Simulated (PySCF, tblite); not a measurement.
# C₂H₄F₂O: metal-cation adducts

What do calculations give for the metal-cation adducts of C₂H₄F₂O (`COC(F)F`)?

Computed with tblite 0.8.0 and PySCF 2.14.0 and routines of our own; the level stands in each step. Atoms count from 0.

## (1) The starting structure

9 atoms, charge 0, multiplicity 1; geometry from: start built from the parent or by distance geometry.

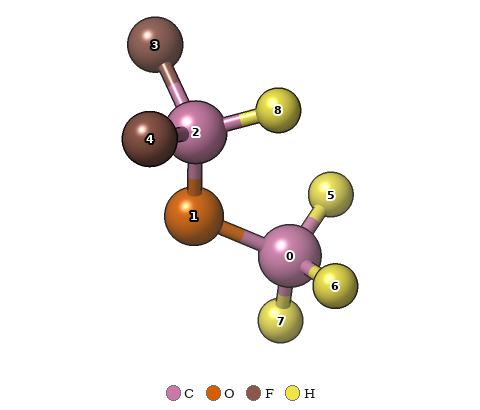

The starting geometry (carbon pink, oxygen orange, fluorine brown, hydrogen yellow).

## (2) Relaxing the molecule with GFN2-xTB

The job: settings as JSON, then the geometry in Å.

```
{"job": {"kind": "relax", "xc": "GFN2-xTB", "basis": "xTB"}, "charge": 0, "multiplicity": 1}
C      1.128500    -0.048500     0.404800
O     -0.069700    -0.753500     0.195400
C     -1.083200    -0.061400    -0.313100
F     -1.441600    -0.475700    -1.621800
F     -2.240200     0.004900     0.445500
H      1.461300     0.356300    -0.589300
H      1.053600     0.727900     1.184400
H      1.943600    -0.732500     0.725400
H     -0.725300     0.994400    -0.481800
```

Launch:

```
$ OMP_NUM_THREADS=1 python redox_run.py task.json out
```

The driver reads the jobs from task.json and runs them one after another.

The log of the run:

```text
step      E/eV     max force
  0    -539.81589    2.101
  1    -539.98324    1.127
  2    -540.04875    0.620
  3    -540.07760    0.501
  4    -540.09851    0.321
  5    -540.10453    0.227
  6    -540.11121    0.232
  7    -540.11521    0.217
  8    -540.11797    0.173
  9    -540.11984    0.126
 10    -540.12161    0.141
 11    -540.12336    0.168
 12    -540.12478    0.132
 13    -540.12582    0.099
 14    -540.12677    0.103
 15    -540.12755    0.072
 16    -540.12793    0.050
 17    -540.12803    0.020
 18    -540.12805    0.014
 19    -540.12807    0.014
 20    -540.12810    0.019
 21    -540.12814    0.020
 22    -540.12818    0.023
 23    -540.12824    0.032
 24    -540.12834    0.044
 25    -540.12847    0.053
 26    -540.12863    0.049
 27    -540.12881    0.039
 28    -540.12901    0.049
 29    -540.12925    0.049
 30    -540.12947    0.044
 31    -540.12959    0.024
 32    -540.12962    0.017
 33    -540.12965    0.016
 34    -540.12967    0.015
 35    -540.12969    0.013
 36    -540.12970    0.013
 37    -540.12972    0.014
 38    -540.12975    0.024
 39    -540.12982    0.039
 40    -540.13006    0.062
 41    -540.12006    0.430
 42    -540.13054    0.117
 43    -540.13115    0.118
 44    -540.12877    0.150
 45    -540.13644    0.215
 46    -540.12900    0.606
 47    -540.14484    0.130
 48    -540.15043    0.129
 49    -540.13525    0.767
 50    -540.15677    0.128
 51    -540.16002    0.121
 52    -540.15043    0.566
 53    -540.16384    0.098
 54    -540.16525    0.096
 55    -540.16662    0.134
 56    -540.16716    0.092
 57    -540.16809    0.062
 58    -540.16871    0.060
 59    -540.16942    0.055
 60    -540.16974    0.037
 61    -540.16990    0.037
 62    -540.17001    0.030
 63    -540.17012    0.031
 64    -540.17024    0.029
 65    -540.17034    0.025
 66    -540.17040    0.022
 67    -540.17045    0.022
 68    -540.17049    0.018
 69    -540.17051    0.010
```

The steps of the relaxation: (not every step is listed)

| step | energy from step 0 (eV) | largest force (eV/Å) |
| --- | --- | --- |
| 0 | 0.0000 | 2.1011 |
| 1 | -0.1674 | 1.1269 |
| 2 | -0.2329 | 0.6197 |
| 3 | -0.2617 | 0.5013 |
| 4 | -0.2826 | 0.3214 |
| 5 | -0.2886 | 0.2273 |
| 6 | -0.2953 | 0.2316 |
| 7 | -0.2993 | 0.2171 |
| 8 | -0.3021 | 0.1727 |
| 13 | -0.3099 | 0.0990 |
| 18 | -0.3122 | 0.0139 |
| 23 | -0.3124 | 0.0318 |
| 28 | -0.3131 | 0.0492 |
| 33 | -0.3138 | 0.0164 |
| 38 | -0.3139 | 0.0235 |
| 43 | -0.3153 | 0.1177 |
| 48 | -0.3345 | 0.1292 |
| 53 | -0.3480 | 0.0979 |
| 58 | -0.3528 | 0.0601 |
| 63 | -0.3542 | 0.0307 |
| 64 | -0.3544 | 0.0286 |
| 65 | -0.3545 | 0.0249 |
| 66 | -0.3545 | 0.0218 |
| 67 | -0.3546 | 0.0219 |
| 68 | -0.3546 | 0.0180 |
| 69 | -0.3546 | 0.0095 |

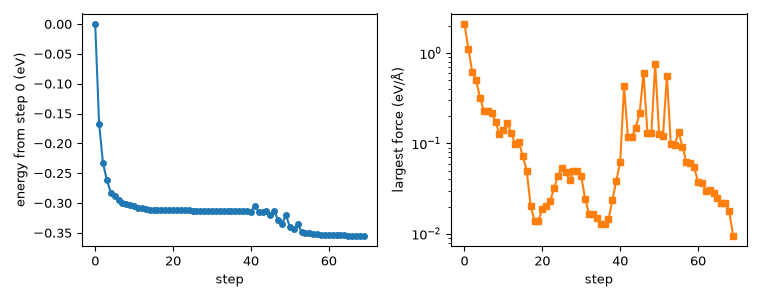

Energy and largest force along the relaxation.

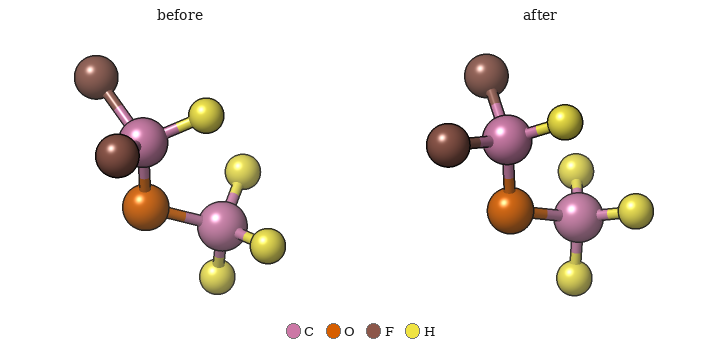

Before and after, at one scale.

Close pairs (by a distance rule), those that changed most:

| bond | before (Å) | after (Å) | change (Å) |
| --- | --- | --- | --- |
| C2–F3 | 1.419 | 1.364 | -0.055 |
| C2–F4 | 1.385 | 1.337 | -0.049 |
| C0–H5 | 1.124 | 1.093 | -0.031 |
| C0–H7 | 1.111 | 1.087 | -0.025 |
| C2–H8 | 1.128 | 1.110 | -0.017 |
| O1–C2 | 1.328 | 1.346 | +0.017 |
| C0–O1 | 1.406 | 1.420 | +0.014 |
| C0–H6 | 1.103 | 1.094 | -0.008 |

The final coordinates are the input of the step that follows.

## (3) Vibrational analysis with GFN2-xTB

The job: settings as JSON, then the geometry in Å.

```
{"job": {"kind": "ir", "xc": "GFN2-xTB", "basis": "xTB"}, "charge": 0, "multiplicity": 1}
C      1.163998    -0.087804     0.305012
O     -0.139183    -0.633303     0.446583
C     -1.098271     0.046108    -0.208375
F     -1.012878    -0.129015    -1.558137
F     -2.290074    -0.437368     0.155360
H      1.491884    -0.125097    -0.736788
H      1.190471     0.946498     0.661901
H      1.809840    -0.710393     0.918106
H     -1.088662     1.142361    -0.034022
```

The log of the run:

```text
mode    cm-1     km/mol
  1      89.1      4.31
  2     170.4      1.21
  3     275.1      1.23
  4     430.1     14.11
  5     509.1      4.00
  6     605.8     24.16
  7     961.8    240.90
  8    1018.6    133.50
  9    1084.7     40.04
 10    1125.2     56.79
 11    1139.0    157.00
 12    1189.9    169.92
 13    1276.5     56.26
 14    1302.0     38.96
 15    1397.2      4.58
 16    1454.0     10.64
 17    1467.7      9.59
 18    2815.1     71.19
 19    2943.9     31.72
 20    2968.7     18.45
 21    3049.8      2.87
ZPE 163.132  H(298)-E 180.083  G(298)-E 87.458 kJ/mol  S 310.67 J/(mol K)
```

The strongest bands and the atoms that carry them (share of the mass-weighted mode):

| cm⁻¹ | km/mol | atoms |
| --- | --- | --- |
| 962 | 240.9 | C2 62 %, F3 31 % |
| 1019 | 133.5 | C2 28 %, H7 24 %, C0 20 %, O1 19 % |
| 1085 | 40.0 | C2 36 %, F4 26 %, C0 14 %, O1 14 % |
| 1125 | 56.8 | H6 34 %, H5 22 %, C0 17 % |
| 1139 | 157.0 | O1 20 %, H5 20 %, C0 18 %, C2 16 % |
| 1190 | 169.9 | O1 36 %, C2 28 %, H7 14 % |
| 1276 | 56.3 | H8 81 %, C2 15 % |
| 2815 | 71.2 | H8 94 % |

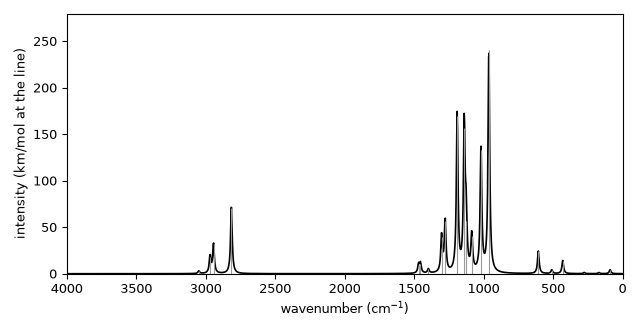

The infrared spectrum from these modes, unscaled. Lines are broadened to a width of 14 cm⁻¹ (Lorentzian).

## (4) Geometry optimisation at PBE0-D3(BJ)/def2-SVP

The job, as its differences from that of step 3:

```diff
@@ -1,2 +1,2 @@
-{"job": {"kind": "ir", "xc": "GFN2-xTB", "basis": "xTB"}, "charge": 0, "multiplicity": 1}
+{"job": {"xc": "PBE0", "basis": "def2-SVP", "d3": "d3bj", "grid": 1, "kind": "geom"}, "charge": 0, "multiplicity": 1}
 C      1.163998    -0.087804     0.305012
```

The log of the run:

```text
step   0  E = -352.89577314  max force = 0.013189
step   1  E = -352.89582191  max force = 0.008680
step   2  E = -352.89631509  max force = 0.006054
step   3  E = -352.89650842  max force = 0.001664
step   4  E = -352.89655467  max force = 0.000734
step   5  E = -352.89657177  max force = 0.000980
step   6  E = -352.89658396  max force = 0.000715
step   7  E = -352.89658988  max force = 0.000350
optimisation converged
```

It took 18 s on 1 thread of Arm Neoverse V1, shared host.

Relaxation path:

| step | energy from step 0 (eV) | largest force component (eV/Å) |
| --- | --- | --- |
| 0 | 0.0000 | 0.6782 |
| 1 | -0.0013 | 0.4463 |
| 2 | -0.0147 | 0.3113 |
| 3 | -0.0200 | 0.0856 |
| 4 | -0.0213 | 0.0377 |
| 5 | -0.0217 | 0.0504 |
| 6 | -0.0221 | 0.0368 |
| 7 | -0.0222 | 0.0180 |

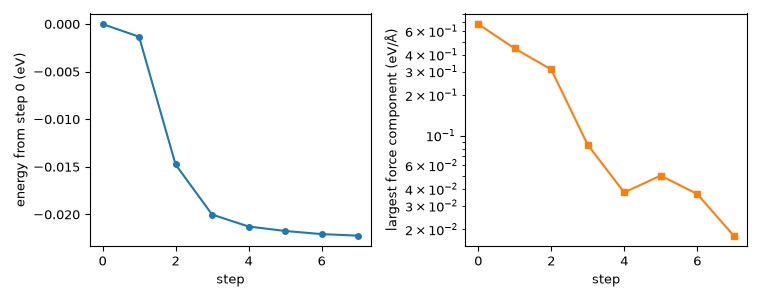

Energy and force, step by step.

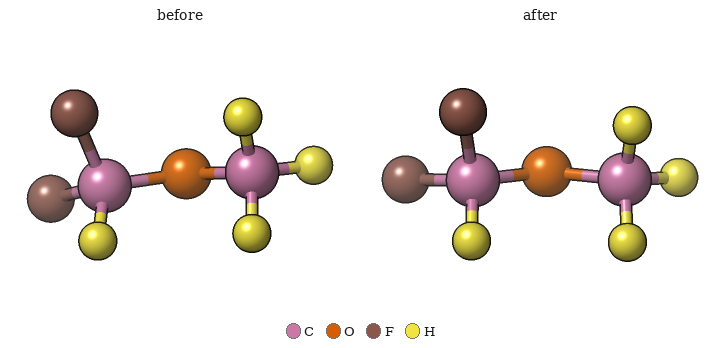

The geometry before (left) and after (right).

Distances of close pairs at the start and the end, largest changes first:

| bond | before (Å) | after (Å) | change (Å) |
| --- | --- | --- | --- |
| C0–O1 | 1.420 | 1.407 | -0.013 |
| C0–H6 | 1.094 | 1.106 | +0.011 |
| C2–F3 | 1.364 | 1.354 | -0.010 |
| C0–H7 | 1.087 | 1.097 | +0.010 |
| C0–H5 | 1.093 | 1.102 | +0.009 |
| C2–F4 | 1.337 | 1.330 | -0.006 |
| O1–C2 | 1.346 | 1.349 | +0.003 |
| C2–H8 | 1.110 | 1.110 | -0.001 |

The end geometry stands in the next job.

| at the end point | value |
| --- | --- |
| point group (found at 0.08 Å tolerance) | C1 |
| rotational constants (GHz, main isotopes) | 9.516, 4.124, 3.107 |
| dipole moment (D) | 2.75 |

## (5) Single point (C2H4F2O): wB97X-D3(BJ)/def2-TZVP

Geometry: PBE0-D3(BJ)/def2-SVP.

The job: settings as JSON, then the geometry in Å.

```
{"job": {"kind": "sp", "xc": "wB97X", "basis": "def2-TZVP", "d3": "d3bj", "grid": 2}, "charge": 0, "multiplicity": 1}
C      1.040821    -0.228198     0.529751
O     -0.291138    -0.640661     0.341791
C     -1.029420     0.173067    -0.440343
F     -0.598431     0.135656    -1.723090
F     -2.281892    -0.275070    -0.418342
H      1.611139    -0.265569    -0.412552
H      1.091075     0.798108     0.937835
H      1.492785    -0.918856     1.251603
H     -1.005192     1.233354    -0.114437
```

The log of the run:

```text
coarse grid: 7912 points
cycle   1  E = -353.5857992526  dE =  8.316e-01  |g| = 9.353e-01  |ddm| = 2.088e+00
cycle   2  E = -353.5916921860  dE = -5.893e-03  |g| = 1.006e+00  |ddm| = 8.229e-01
cycle   3  E = -353.7368094758  dE = -1.451e-01  |g| = 4.351e-02  |ddm| = 3.788e-01
cycle   4  E = -353.7371622953  dE = -3.528e-04  |g| = 1.773e-02  |ddm| = 3.773e-02
cycle   5  E = -353.7372222277  dE = -5.993e-05  |g| = 4.996e-03  |ddm| = 1.567e-02
cycle   6  E = -353.7372265479  dE = -4.320e-06  |g| = 2.017e-03  |ddm| = 3.957e-03
final grid: 78320 points
cycle   7  E = -353.7394799355  dE = -6.094e-05  |g| = 6.213e-03  |ddm| = 2.444e-02
cycle   8  E = -353.7394803227  dE = -3.872e-07  |g| = 5.902e-03  |ddm| = 4.910e-03
cycle   9  E = -353.7394848990  dE = -4.576e-06  |g| = 6.051e-04  |ddm| = 2.400e-03
cycle  10  E = -353.7394849575  dE = -5.846e-08  |g| = 1.775e-04  |ddm| = 3.994e-04
cycle  11  E = -353.7394849638  dE = -6.376e-09  |g| = 3.406e-05  |ddm| = 1.296e-04
converged SCF energy = -353.7394849638
```

Run time: 7.9 s. Hardware: 1 thread of Arm Neoverse V1, shared host; peak memory 0.75 GiB.

## (6) Geometry optimisation with GFN2-xTB

This step treats C2H4F2KO+, `COC(F)F.[K+]`.

The job: settings as JSON, then the geometry in Å.

```
{"job": {"kind": "relax", "xc": "GFN2-xTB", "basis": "xTB"}, "charge": 1, "multiplicity": 1}
C      1.057100    -0.234300     0.524500
O     -0.301900    -0.632000     0.318800
C     -1.012000     0.165500    -0.437200
F     -0.600900     0.150300    -1.743700
F     -2.285100    -0.278900    -0.407000
H      1.600100    -0.267300    -0.421300
H      1.091500     0.803900     0.926800
H      1.504200    -0.909800     1.256600
H     -0.996200     1.226500    -0.115700
K     -0.337500     0.273700    -4.430700
```

The log of the run:

```text
step      E/eV     max force
  0    -535.66510    1.781
  1    -535.74118    0.931
  2    -535.77008    0.359
  3    -535.77824    0.279
  4    -535.78177    0.287
  5    -535.78872    0.399
  6    -535.80189    0.595
  7    -535.82446    0.711
  8    -535.84971    0.582
  9    -535.87731    0.451
 10    -535.89674    0.349
 11    -535.90368    0.314
 12    -535.91561    0.180
 13    -535.91821    0.176
 14    -535.92141    0.154
 15    -535.92411    0.128
 16    -535.92735    0.155
 17    -535.93051    0.179
 18    -535.93555    0.197
 19    -535.94621    0.378
 20    -535.97160    0.646
 21    -535.98196    0.834
 22    -536.00376    0.606
 23    -536.04175    0.438
 24    -536.05987    0.328
 25    -536.07369    0.425
 26    -536.08631    0.439
 27    -536.09362    0.601
 28    -536.09862    0.286
 29    -536.10562    0.315
 30    -536.11482    0.263
 31    -536.12236    0.344
 32    -536.13031    0.281
 33    -536.13659    0.255
 34    -536.14126    0.184
 35    -536.14278    0.095
 36    -536.14375    0.095
 37    -536.14419    0.059
 38    -536.14463    0.050
 39    -536.14517    0.070
 40    -536.14583    0.082
 41    -536.14647    0.077
 42    -536.14723    0.078
 43    -536.14817    0.095
 44    -536.14911    0.097
 45    -536.14980    0.090
 46    -536.15033    0.083
 47    -536.15097    0.081
 48    -536.15198    0.120
 49    -536.15349    0.157
 50    -536.15540    0.142
 51    -536.15778    0.143
 52    -536.16075    0.186
 53    -536.16437    0.219
 54    -536.16827    0.214
 55    -536.17231    0.207
 56    -536.17574    0.178
 57    -536.16269    0.615
 58    -536.17975    0.122
 59    -536.18152    0.093
 60    -536.18460    0.209
 61    -536.18597    0.067
 62    -536.18646    0.050
 63    -536.18718    0.048
 64    -536.18748    0.049
 65    -536.18782    0.041
 66    -536.18804    0.047
 67    -536.18834    0.056
 68    -536.18870    0.055
 69    -536.18917    0.066
 70    -536.18968    0.075
 71    -536.19022    0.072
 72    -536.19090    0.080
 73    -536.19171    0.073
 74    -536.19274    0.068
 75    -536.19325    0.076
 76    -536.19393    0.078
 77    -536.19455    0.058
 78    -536.19504    0.041
 79    -536.19522    0.022
 80    -536.19529    0.022
 81    -536.19536    0.021
 82    -536.19543    0.019
 83    -536.19546    0.015
 84    -536.19548    0.009
```

Relaxation path: (not every step is listed)

| step | energy from step 0 (eV) | largest force (eV/Å) |
| --- | --- | --- |
| 0 | 0.0000 | 1.7814 |
| 1 | -0.0761 | 0.9309 |
| 2 | -0.1050 | 0.3588 |
| 3 | -0.1131 | 0.2792 |
| 4 | -0.1167 | 0.2875 |
| 5 | -0.1236 | 0.3988 |
| 6 | -0.1368 | 0.5948 |
| 7 | -0.1594 | 0.7106 |
| 8 | -0.1846 | 0.5823 |
| 15 | -0.2590 | 0.1278 |
| 22 | -0.3387 | 0.6057 |
| 29 | -0.4405 | 0.3145 |
| 36 | -0.4786 | 0.0947 |
| 43 | -0.4831 | 0.0949 |
| 50 | -0.4903 | 0.1416 |
| 57 | -0.4976 | 0.6147 |
| 64 | -0.5224 | 0.0486 |
| 71 | -0.5251 | 0.0718 |
| 78 | -0.5299 | 0.0412 |
| 79 | -0.5301 | 0.0221 |
| 80 | -0.5302 | 0.0225 |
| 81 | -0.5303 | 0.0208 |
| 82 | -0.5303 | 0.0189 |
| 83 | -0.5304 | 0.0154 |
| 84 | -0.5304 | 0.0088 |

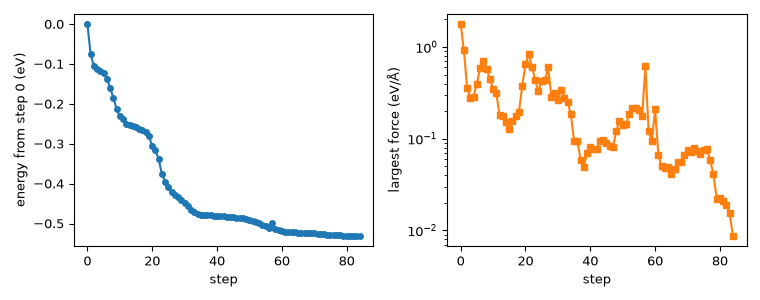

Energy and force, step by step.

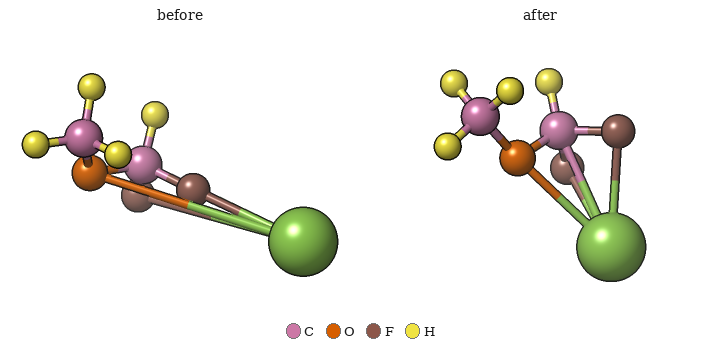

The geometry before (left) and after (right).

Distances of close pairs at the start and the end, largest changes first:

| bond | before (Å) | after (Å) | change (Å) |
| --- | --- | --- | --- |
| F4–K9 | 4.504 | 2.441 | -2.063 |
| O1–K9 | 4.835 | 2.772 | -2.063 |
| C2–K9 | 4.052 | 2.745 | -1.306 |
| F3–K9 | 2.703 | 2.467 | -0.235 |
| C0–H6 | 1.114 | 1.091 | -0.023 |
| O1–C2 | 1.308 | 1.331 | +0.023 |
| C2–F3 | 1.370 | 1.383 | +0.014 |
| C0–O1 | 1.431 | 1.441 | +0.010 |

The final coordinates are the input of the step that follows.

## (7) Harmonic vibrations with GFN2-xTB

The job: settings as JSON, then the geometry in Å.

```
{"job": {"kind": "ir", "xc": "GFN2-xTB", "basis": "xTB"}, "charge": 1, "multiplicity": 1}
C      1.030015    -0.287890     0.486239
O     -0.045681    -0.537666    -0.439251
C     -0.798419     0.515182    -0.749995
F     -0.385235     1.047931    -1.958016
F     -2.048023     0.073474    -1.045233
H      1.761886     0.395283     0.050579
H      0.643850     0.114444     1.424176
H      1.491406    -1.254584     0.668993
H     -0.854506     1.334312    -0.015981
K     -1.075927    -1.102918    -2.950378
```

The log of the run:

```text
mode    cm-1     km/mol
  1      41.7      8.14
  2      56.7     10.53
  3      69.5      7.07
  4     117.0     17.59
  5     152.9      0.81
  6     316.4      2.77
  7     441.1     27.39
  8     490.5      9.51
  9     604.2     17.62
 10     876.0    308.11
 11    1001.6     55.75
 12    1022.4    167.20
 13    1105.3     26.67
 14    1111.0    104.98
 15    1196.2     75.92
 16    1204.4    104.27
 17    1243.9     26.23
 18    1394.8     13.66
 19    1438.9     20.70
 20    1442.2     26.47
 21    2870.4      5.04
 22    2979.9      6.40
 23    2991.2      5.80
 24    3051.3      0.42
ZPE 162.808  H(298)-E 186.153  G(298)-E 76.204 kJ/mol  S 368.77 J/(mol K)
```

The strongest bands and the atoms that carry them (share of the mass-weighted mode):

| cm⁻¹ | km/mol | atoms |
| --- | --- | --- |
| 441 | 27.4 | F4 43 %, F3 24 %, O1 11 %, C0 11 % |
| 876 | 308.1 | C2 66 %, F3 25 % |
| 1002 | 55.8 | C0 30 %, O1 28 %, C2 19 %, H7 16 % |
| 1022 | 167.2 | C2 53 %, F4 25 % |
| 1105 | 26.7 | H6 40 %, H5 21 %, C0 18 % |
| 1111 | 105.0 | H5 24 %, O1 20 %, C0 19 %, H7 16 % |
| 1196 | 75.9 | H8 45 %, C2 21 %, O1 19 % |
| 1204 | 104.3 | H8 42 %, C2 24 %, O1 24 % |

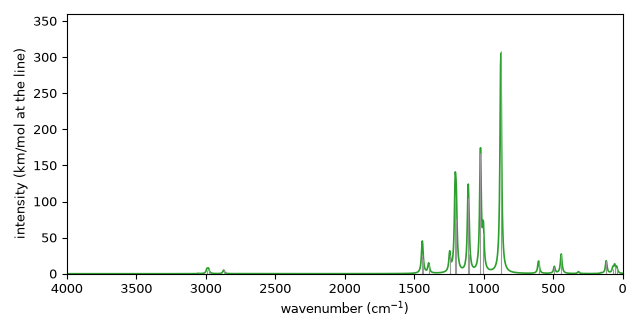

The infrared spectrum from these modes, unscaled. Lines are broadened to a width of 14 cm⁻¹ (Lorentzian).

(Continued in part 2 of 3.)
